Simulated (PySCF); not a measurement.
# C₅H₁₀O: geometry relaxation (part 1 of 2)

The run: geometry relaxation of C₅H₁₀O, SMILES C=COC(C)C. Method and program: PBE0-D3(BJ)/def2-SVP geometry optimisation from a GFN2-xTB Hessian, gas phase (PySCF 2.14.0).

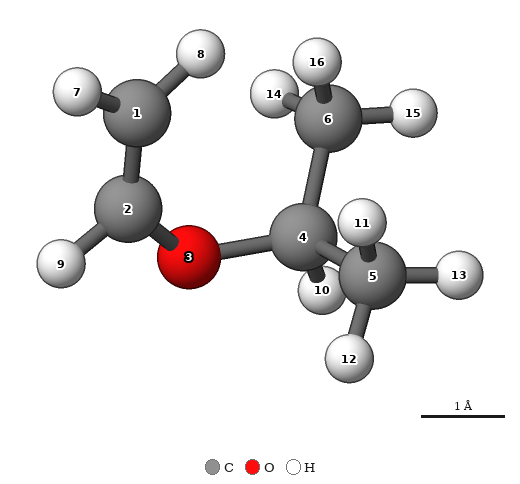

*The input geometry (ball-and-stick view, seen at a tilt; atoms are numbered from 1 in the order of the input).*

**Input**
```
{"job": {"kind": "geom", "xc": "PBE0", "basis": "def2-SVP", "d3": "d3bj", "grid": 1, "maxiter": 40}, "charge": 0, "multiplicity": 1}
C      1.959183    -0.679993    -0.154330
C      1.377219    -0.137334    -1.212331
O      0.142442     0.371091    -1.414645
C     -0.646336     0.946415    -0.378319
C     -0.028281     2.215830     0.208203
C     -1.045411    -0.062455     0.698835
H      2.974842    -1.020732    -0.233963
H      1.491608    -0.812737     0.802701
H      1.927929    -0.042947    -2.142029
H     -1.554513     1.233880    -0.926418
H      0.838672     1.994765     0.822373
H      0.279038     2.880439    -0.595771
H     -0.767697     2.725243     0.820503
H     -1.432973    -0.964629     0.231698
H     -1.821902     0.369060     1.324861
H     -0.203631    -0.334682     1.327263
```

The first line tells a small driver script what to run in PySCF; the rest is the geometry in Å.

Run as:
```bash
OMP_NUM_THREADS=1 python <driver script> task.json out
```

**Log**
```
step      E/eV     max force
  0     -7380.43952   1.0329
  1     -7380.52742   0.4179
  2     -7380.54703   0.4625
  3     -7380.54995   0.7156
  4     -7380.55748   0.4374
  5     -7380.56193   0.7532
  6     -7380.57251   0.3004
  7     -7380.57205   0.3147
  8     -7380.57952   0.1883
  9     -7380.58203   0.2259
 10     -7380.58428   0.1219
 11     -7380.58546   0.1059
 12     -7380.58598   0.0636
 13     -7380.58605   0.0345
 14     -7380.58616   0.0439
 15     -7380.58617   0.0221
```

**Trajectory as extended XYZ (Å, eV, eV/Å), 16 frames, from step=0 to step=15**
```
16
Properties=species:S:1:pos:R:3:forces:R:3 step=0 energy=-7380.43952
C     1.9592   -0.6800   -0.1543   -0.0080  -0.0430   0.4200
C     1.3772   -0.1373   -1.2123   -0.5800   0.5620  -0.6440
O     0.1424    0.3711   -1.4146    0.2450   0.1020   0.2230
C    -0.6463    0.9464   -0.3783   -0.0220  -0.1890   0.3970
C    -0.0283    2.2158    0.2082   -0.1760  -0.6510  -0.4930
C    -1.0454   -0.0625    0.6988    0.0690   0.4170  -0.5990
H     2.9748   -1.0207   -0.2340    0.5990  -0.1740  -0.1860
H     1.4916   -0.8127    0.8027   -0.2390  -0.0390   0.4770
H     1.9279   -0.0429   -2.1420    0.2890  -0.1510  -0.3690
H    -1.5545    1.2339   -0.9264   -0.0980   0.0380   0.0130
H     0.8387    1.9948    0.8224    0.4260  -0.1210   0.2920
H     0.2790    2.8804   -0.5958    0.1070   0.3050  -0.2910
H    -0.7677    2.7252    0.8205   -0.2820   0.2210   0.2720
H    -1.4330   -0.9646    0.2317   -0.1800  -0.3810  -0.1380
H    -1.8219    0.3691    1.3249   -0.3370   0.1430   0.2950
H    -0.2036   -0.3347    1.3273    0.1880  -0.0400   0.3310
16
Properties=species:S:1:pos:R:3:forces:R:3 step=1 energy=-7380.52742
C     1.9672   -0.6157   -0.1406   -0.0080   0.0180   0.1790
C     1.3684   -0.1367   -1.2313   -0.2170   0.2070  -0.2910
O     0.1402    0.3795   -1.4202    0.1170   0.0550   0.0810
C    -0.6462    0.9410   -0.3721   -0.0280  -0.0690   0.1570
C     0.0068    2.1841    0.2174   -0.0710  -0.1720  -0.1210
C    -1.0789   -0.0710    0.6829    0.0420   0.1260  -0.1300
H     2.9807   -0.9896   -0.2305    0.2380  -0.0830  -0.0760
H     1.5089   -0.6686    0.8405   -0.0400   0.0360   0.1230
H     1.8990   -0.1321   -2.1884    0.0560  -0.1130  -0.0550
H    -1.5504    1.2556   -0.9166   -0.0130   0.0160   0.0190
H     0.9302    1.9403    0.7581    0.0620  -0.0270   0.0460
H     0.2518    2.8911   -0.5847    0.0310   0.0840  -0.0380
H    -0.6870    2.6736    0.9151   -0.0050   0.0190   0.0320
H    -1.4041   -1.0017    0.2037   -0.0560  -0.1080  -0.0310
H    -1.9222    0.3380    1.2554   -0.0530   0.0100   0.0370
H    -0.2743   -0.3064    1.3898   -0.0530   0.0020   0.0680
16
Properties=species:S:1:pos:R:3:forces:R:3 step=2 energy=-7380.54703
C     1.9837   -0.5754   -0.1381   -0.0740   0.0320   0.1150
C     1.3595   -0.1521   -1.2475    0.1140   0.0200  -0.1790
O     0.1519    0.4083   -1.4220    0.0530  -0.0330  -0.0220
C    -0.6409    0.9456   -0.3650   -0.0240   0.0020   0.0280
C     0.0114    2.1789    0.2391   -0.0320  -0.0760  -0.0500
C    -1.0884   -0.0807    0.6681    0.0040   0.0030   0.0500
H     2.9794   -1.0101   -0.2559   -0.0570   0.0240   0.0480
H     1.5602   -0.5322    0.8758    0.1820   0.0310  -0.3780
H     1.8552   -0.2483   -2.2353   -0.1930  -0.0330   0.4190
H    -1.5425    1.2705   -0.9095    0.0180   0.0060   0.0160
H     0.9250    1.9264    0.7925    0.0590  -0.0180   0.0380
H     0.2746    2.8910   -0.5543    0.0170   0.0370  -0.0240
H    -0.6854    2.6741    0.9295   -0.0240   0.0070   0.0430
H    -1.3853   -1.0188    0.1747   -0.0040   0.0310   0.0260
H    -1.9618    0.3123    1.2169    0.0870  -0.0430  -0.0670
H    -0.3062   -0.3083    1.4095   -0.1260   0.0070  -0.0650
16
Properties=species:S:1:pos:R:3:forces:R:3 step=3 energy=-7380.54995
C     2.0153   -0.4902   -0.1194   -0.3810   0.1440  -0.5010
C     1.3557   -0.1396   -1.2475    0.4420  -0.2270   0.5150
O     0.1239    0.3554   -1.4228   -0.0720  -0.0050  -0.0190
C    -0.6528    0.9213   -0.3678   -0.0300   0.0280   0.0060
C     0.0517    2.1277    0.2306    0.0220   0.1200   0.2310
C    -1.1450   -0.0911    0.6592    0.1260   0.0140  -0.0540
H     3.0268   -0.8858   -0.2273   -0.0100   0.0150   0.0110
H     1.5994   -0.4324    0.8937    0.0960   0.0430  -0.2770
H     1.8431   -0.2529   -2.2311   -0.0940  -0.0460   0.2620
H    -1.5433    1.2816   -0.9114    0.0660  -0.0120   0.0330
H     0.9936    1.8443    0.7368   -0.2240   0.0850  -0.1040
H     0.2911    2.8543   -0.5633    0.0050  -0.0620   0.0850
H    -0.6024    2.6278    0.9707    0.1280  -0.1190  -0.1540
H    -1.5327   -0.9916    0.1672   -0.0300  -0.0510  -0.0930
H    -1.9624    0.3553    1.2384   -0.0990   0.0600   0.0540
H    -0.3719   -0.4029    1.3726    0.0550   0.0110   0.0060
16
Properties=species:S:1:pos:R:3:forces:R:3 step=4 energy=-7380.55748
C     2.0265   -0.5028   -0.1433   -0.0670   0.0800  -0.2860
C     1.3604   -0.1324   -1.2508    0.2040  -0.2100   0.3250
O     0.1261    0.3593   -1.4145   -0.0970  -0.0200  -0.0270
C    -0.6526    0.9192   -0.3571    0.0350   0.0600  -0.1500
C     0.0399    2.1318    0.2368    0.0020   0.0590   0.0470
C    -1.1416   -0.0911    0.6680    0.0190  -0.0680   0.0290
H     3.0411   -0.8930   -0.2631   -0.0960   0.0380   0.0160
H     1.6190   -0.4550    0.8653    0.0110   0.0490   0.0130
H     1.8415   -0.2452   -2.2287   -0.0240  -0.0130  -0.0260
H    -1.5429    1.2744   -0.9019    0.0290   0.0000   0.0010
H     0.9178    1.8574    0.8346    0.0580  -0.0260   0.0380
H     0.3718    2.8136   -0.5604   -0.0280  -0.0410  -0.0140
H    -0.6546    2.6824    0.8837   -0.0680   0.0310   0.0860
H    -1.5406   -0.9908    0.1772    0.0130   0.0290  -0.0500
H    -1.9544    0.3609    1.2538   -0.0450   0.0220   0.0160
H    -0.3672   -0.4074    1.3792    0.0540   0.0100  -0.0180
16
Properties=species:S:1:pos:R:3:forces:R:3 step=5 energy=-7380.56193
C     2.0075   -0.5383   -0.1425    0.1810   0.0110   0.7310
C     1.3510   -0.1765   -1.2424   -0.2000   0.0610  -0.6550
O     0.1487    0.3961   -1.4175    0.1140   0.0220  -0.0330
C    -0.6358    0.9490   -0.3631   -0.0130  -0.0810   0.0330
C     0.0177    2.1694    0.2614    0.0320   0.0650  -0.1120
C    -1.1056   -0.0865    0.6465   -0.1550  -0.0290   0.0830
H     2.9973   -0.9842   -0.2664   -0.0710  -0.0140   0.0440
H     1.6340   -0.4026    0.8840    0.1580  -0.0270  -0.3850
H     1.8056   -0.3665   -2.2326   -0.1620   0.0660   0.2920
H    -1.5258    1.2951   -0.9094   -0.0430   0.0140  -0.0220
H     0.9333    1.9209    0.8160    0.0080  -0.0320   0.0050
H     0.2783    2.8947   -0.5268   -0.0030  -0.0290   0.0970
H    -0.6872    2.6499    0.9574    0.0330  -0.0020  -0.0190
H    -1.4333   -1.0022    0.1259    0.0380   0.0840   0.0880
H    -1.9678    0.3155    1.2112    0.1470  -0.0690  -0.1060
H    -0.3278   -0.3526    1.3770   -0.0650  -0.0380  -0.0410
16
Properties=species:S:1:pos:R:3:forces:R:3 step=6 energy=-7380.57251
C     2.0302   -0.4739   -0.1362   -0.1770   0.0650  -0.0870
C     1.3434   -0.1725   -1.2519    0.1590  -0.0230   0.1220
O     0.1251    0.3626   -1.4199    0.0270   0.0100  -0.0210
C    -0.6445    0.9316   -0.3626   -0.0080  -0.0250   0.0040
C     0.0399    2.1375    0.2616    0.0030  -0.0510  -0.0780
C    -1.1347   -0.0970    0.6457   -0.0370  -0.0200   0.0150
H     3.0270   -0.9007   -0.2576   -0.0090  -0.0160   0.0220
H     1.6607   -0.3351    0.8874    0.0860   0.0220  -0.2870
H     1.7871   -0.3645   -2.2437   -0.0790  -0.0060   0.2600
H    -1.5300    1.2989   -0.9061    0.0080   0.0000   0.0050
H     0.9160    1.8627    0.8622    0.0380  -0.0260   0.0220
H     0.3684    2.8312   -0.5253    0.0040   0.0200  -0.0030
H    -0.6689    2.6666    0.9120   -0.0440   0.0330   0.0530
H    -1.5307   -0.9840    0.1263    0.0220   0.0540   0.0310
H    -1.9486    0.3424    1.2445    0.0300  -0.0290  -0.0260
H    -0.3501   -0.4245    1.3423   -0.0240  -0.0090  -0.0330
16
Properties=species:S:1:pos:R:3:forces:R:3 step=7 energy=-7380.57205
C     2.0279   -0.4659   -0.1331    0.0820  -0.0810  -0.2780
C     1.3469   -0.1623   -1.2452   -0.0220   0.0310   0.2100
O     0.1245    0.3584   -1.4213   -0.0310   0.0000   0.0090
C    -0.6483    0.9260   -0.3655    0.0080   0.0460  -0.0040
C     0.0466    2.1286    0.2518   -0.0070   0.0270   0.1000
C    -1.1422   -0.0953    0.6471    0.0080  -0.0330   0.0450
H     3.0274   -0.8912   -0.2432   -0.0340   0.0180  -0.0010
H     1.6428   -0.3438    0.8693   -0.0750   0.0800   0.2950
H     1.8024   -0.3416   -2.2178    0.0750  -0.0710  -0.2340
H    -1.5333    1.2948   -0.9083    0.0050   0.0010  -0.0040
H     0.9515    1.8459    0.8112   -0.0660   0.0280  -0.0340
H     0.3382    2.8393   -0.5349    0.0110   0.0060   0.0060
H    -0.6383    2.6444    0.9448    0.0420  -0.0470  -0.0470
H    -1.5395   -0.9838    0.1340    0.0070   0.0180   0.0040
H    -1.9563    0.3492    1.2415    0.0300  -0.0230  -0.0250
H    -0.3601   -0.4216    1.3480   -0.0320   0.0000  -0.0410
16
Properties=species:S:1:pos:R:3:forces:R:3 step=8 energy=-7380.57952
C     2.0415   -0.4481   -0.1325    0.0070  -0.0010   0.1090
C     1.3456   -0.1716   -1.2431    0.0780  -0.0810  -0.0700
O     0.1324    0.3680   -1.4195   -0.0450  -0.0130  -0.0250
C    -0.6464    0.9284   -0.3645    0.0200   0.0310  -0.0320
C     0.0408    2.1294    0.2627    0.0010   0.0570   0.0830
C    -1.1459   -0.1026    0.6357    0.0400  -0.0900   0.0190
H     3.0300   -0.9008   -0.2507   -0.0900   0.0410   0.0350
H     1.6860   -0.2611    0.8853    0.0800  -0.0130  -0.1700
H     1.7784   -0.4092   -2.2258   -0.0640   0.0200   0.1160
H    -1.5284    1.3003   -0.9103    0.0020   0.0010  -0.0010
H     0.9306    1.8487    0.8450   -0.0420   0.0170  -0.0200
H     0.3539    2.8373   -0.5195   -0.0060  -0.0230   0.0200
H    -0.6587    2.6503    0.9359    0.0310  -0.0290  -0.0240
H    -1.5862   -0.9670    0.1129    0.0310   0.0730   0.0200
H    -1.9275    0.3542    1.2619    0.0030  -0.0210  -0.0060
H    -0.3558   -0.4751    1.3052   -0.0470   0.0290  -0.0550
```

Cost: the PySCF run behind this (16 atoms in its input) took 88 s (wall time) on one thread of Arm Neoverse V2, with a peak memory of 0.57 GiB. The host was shared, so the time is rough.
